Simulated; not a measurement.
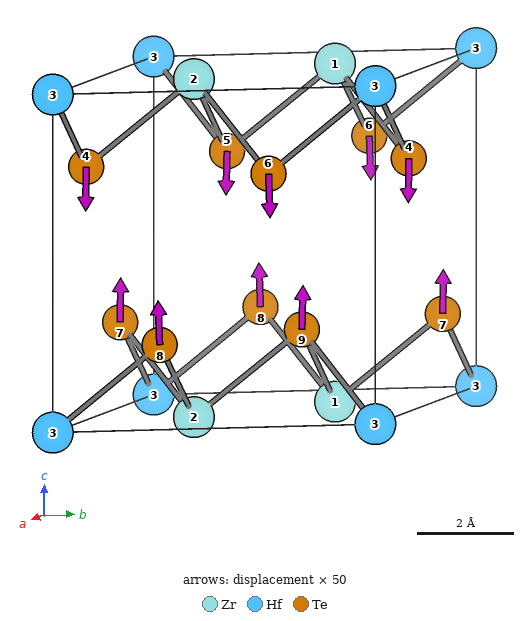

A relaxation of solid HfZr2Te6 (a generated structure, set up in P-31m). The starting structure is drawn; purple arrows show the displacements (the part carried along by the change of the cell is left out), 50 times their true length.

The picture is a ball-and-stick view of the cell of the calculation, seen slightly off an axis.

Level of theory: DFT PBE, scalar-relativistic, plane waves, PAW.

Input file:
```yaml
crystal:
  lattice:
    - [6.894416804, 0.0, 0.0]
    - [-3.447208402, 5.9707400965, 0.0]
    - [0.0, 0.0, 7.1133821]
  atoms:
    - { symbol: Zr, position: [0.3333333333, 0.6666666667, 0.0] }
    - { symbol: Zr, position: [0.6666666667, 0.3333333333, 0.0] }
    - { symbol: Hf, position: [0.0, 0.0, 0.0] }
    - { symbol: Te, position: [0.668741, 0.0, 0.748954] }
    - { symbol: Te, position: [0.331259, 0.331259, 0.748954] }
    - { symbol: Te, position: [0.0, 0.668741, 0.748954] }
    - { symbol: Te, position: [0.331259, 0.0, 0.251046] }
    - { symbol: Te, position: [0.0, 0.331259, 0.251046] }
    - { symbol: Te, position: [0.668741, 0.668741, 0.251046] }
basis:
  ecutwfc: 420
kpoints:
  mp_grid: { grid: [6, 6, 6] }
hamiltonian:
  xc: pbe
scf:
  occupations: { method: fermi_dirac, width: 0.15 }
output:
  forces: true
  stress: true
  eigenvalues: true
relax:
  adjacent_minimum: "off"
  f_tol: 0.001
  max_steps: 60
  cell: { stress_tol: 0.01 }
```

Command:
```bash
dft run input.yaml --threads 4 --pin off --max-ram 8192MiB --backend cpu --events-out ev --progress --plain --runs-dir out
```

### Which element moves most?

Tellurium: up to 0.019 Å, against 0.000 Å for zirconium.

### What happened in the run?

The largest moves relative to the cell, 0.019 Å, are those of Te4, Te5, Te6, Te7, Te8 and Te9. Te7 goes along +c. Zr and Hf stay in place. The volume changes by −1.2 %, with a = b 6.894 → 6.871 Å (−0.3 %), c 7.113 → 7.079 Å (−0.5 %). The space group stays P-31m (No. 162). After 4 accepted moves (6 points after the start) the energy has fallen by 0.3 meV per atom. Largest force component: 0.039 eV/Å at the start, 0.00024 eV/Å at the end. Pressure: −0.04 GPa at the start and 0.00 GPa at the end. The line search rejected the trial step at point 1 of the run. At 1 point the geometry stayed and the basis and grid were re-selected for the new cell (energy shift of 0.1 meV per atom at most each time). The run took 100 s on 4 threads of Arm Neoverse V1 (shared host), peak memory 1.3 GiB.

Limits of the set-up: layers or molecules are held without a dispersion correction, so their spacing is unreliable.
